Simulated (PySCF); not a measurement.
C8H10FN

```xyz
20

N    -1.8583    2.6757    0.8588
C    -1.5949    1.5653    0.7955
C    -1.2454    0.1699    0.6670
F    -1.3621   -0.4511    1.8953
C    -1.9752   -0.5464   -0.4850
C    -0.6837   -0.4939   -1.3137
C     0.1033   -0.0668   -0.0640
C     1.1110   -1.0444    0.5553
C     2.2363   -0.0257    0.3158
C     1.1930    1.0106   -0.1311
H    -2.2565   -1.5536   -0.1855
H    -2.8425   -0.0284   -0.8884
H    -0.3732   -1.4340   -1.7638
H    -0.7027    0.2815   -2.0777
H     1.2082   -1.9921    0.0287
H     0.9179   -1.2433    1.6074
H     2.9217   -0.3176   -0.4763
H     2.8102    0.2457    1.1983
H     1.3457    1.4387   -1.1201
H     1.0419    1.8207    0.5803
```

Geometry: GFN2-xTB.

These are results of PBE0/pcSseg-1, SCF density, gas phase, non-relativistic in PySCF, not measurements.

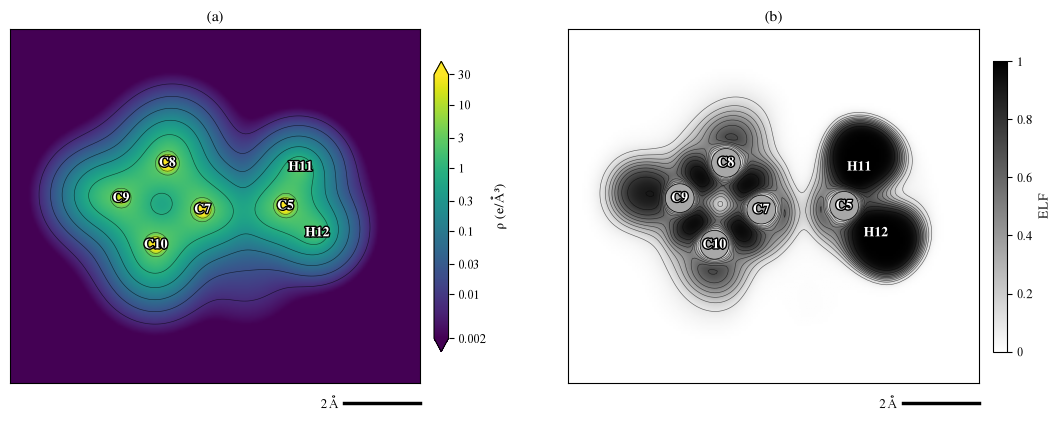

Figure 1. (a) electron density; (b) electron localisation function on the plane of atoms C8, C7 and C10. Grey discs cover the atomic cores in the ELF map.

Question: Describe what can be read from this map.

Answer:
- Atoms in the plane: C and H.
- C–H (1.09 Å): ρ is about 2 e/Å³ halfway; the ELF climbs to about 1 towards the hydrogen, as it does in any bond to H (an ordinary covalent bond to hydrogen).
- C–C (1.53 Å): ρ at the midpoint is about 1.6 e/Å³; the ELF peaks at about 0.95 between the atoms, as expected for localised, covalent bonding.

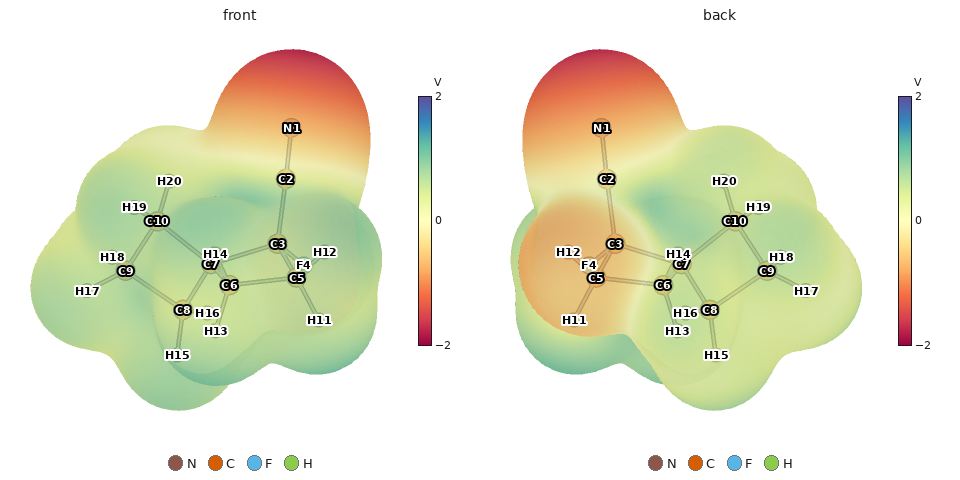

Figure 2. The electrostatic potential painted on the density surface at 0.002 e/bohr³, seen from the front and from behind; the colour scale runs from red (negative) to blue (positive).

Question: Describe the electrostatic potential map.

Answer: The most negative region (about −1.7 V, or −39 kcal/mol for a unit charge) lies over N1, the most positive (about +1.0 V, or +23 kcal/mol for a unit charge) over H11 and H13. N1 is a likely acceptor of a hydrogen bond.

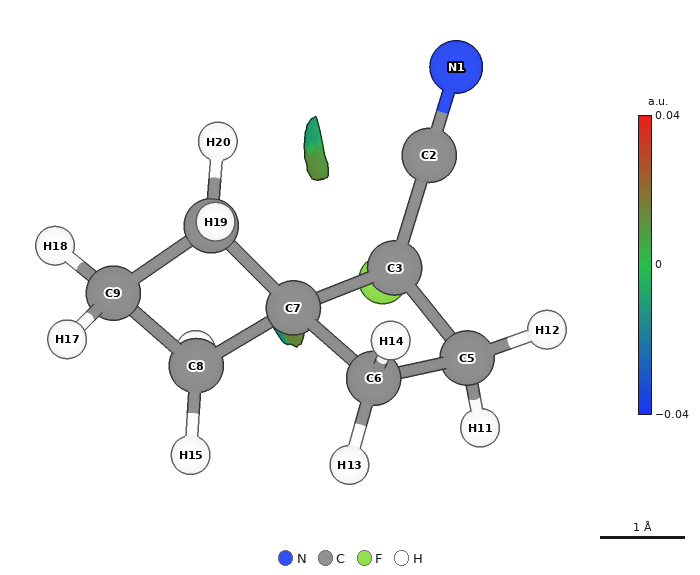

Figure 3. Non-covalent interaction (NCI) plot: the surface where the reduced density gradient is 0.5, for densities under 0.05 a.u., coloured by sign(λ₂)ρ; seen across its widest extent.

Question: Identify the weak interactions.

Answer: Between H16 and C8 on one side and F4 and C3 on the other: a weak contact, attractive (blue-green) on one side and crowded (olive to red) on the other; near H20, C2 and C10: mostly steric crowding (olive to red).

Run time: the PBE0/pcSseg-1 NMR shielding run behind this (20 atoms in its input) took 57 s of wall time on one thread of Arm Neoverse V2, with a peak memory of 1 GiB. The host was shared, so the time is rough.
